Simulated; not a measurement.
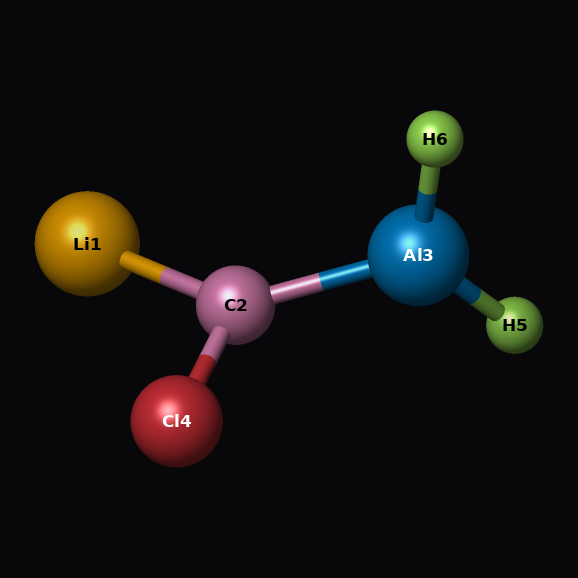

Charge +1, singlet. Computed geometry: PBE-D4/def2-SVP optimisation. No frequency run is at hand to confirm it as a minimum.

What are the angles Li1–C2–Al3, Li1–C2–Cl4, Al3–C2–Cl4, C2–Al3–H5, C2–Al3–H6, H5–Al3–H6?

```csv
angle,degrees
Li1–C2–Al3,134.8
Li1–C2–Cl4,107.5
Al3–C2–Cl4,117.7
C2–Al3–H5,114.3
C2–Al3–H6,112.6
H5–Al3–H6,132.5
```

The run behind this (6 atoms in its input) took 23 s on 2 threads of Intel Xeon 6975P-C. The host was shared with other jobs. The program was a development build.
